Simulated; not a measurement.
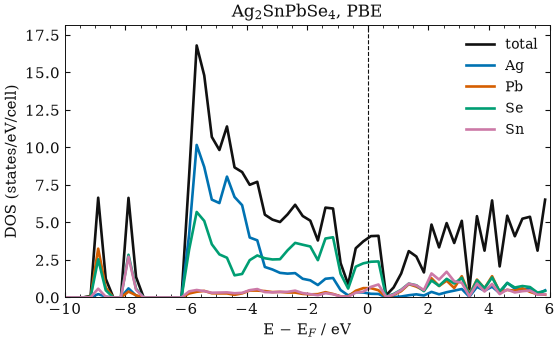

Density of states of Ag₂SnPbSe₄, space group P1, 8 atoms in the cell. Method: DFT with PBE, PAW plane waves, no spin polarisation, 4×4×3 k mesh, 420 eV cutoff, Fermi-Dirac smearing of 0.1 eV. Energies are counted from the Fermi level. The partial curves are projected on Löwdin-orthogonalised atomic shells; they sum to less than the total at higher energies, where shells without a projector contribute.

It is a metal. The density of states at the Fermi level is about 3.9 per eV and cell (mean within 0.25 eV), or 0.49 per atom. By projected weight, the states within 0.3 eV of the Fermi level are Se (60 %), Pb (15 %) and Sn (15 %). The tallest peak in the window is at −5.7 eV; by projected weight it is Ag (60 %) and Se (35 %).

The structure was built from a prototype or by substitution, so it need not be a known phase. The atoms aren't at rest in this cell (largest force 4.5 eV/Å), so the relaxed material can differ. The cell is at 13 GPa in this functional. Spin-orbit coupling is left out, which matters for Pb.

Cost: the run behind this (8 atoms in its input) took 68 s of wall time on 2 threads (processor not recorded). The program was a development build.
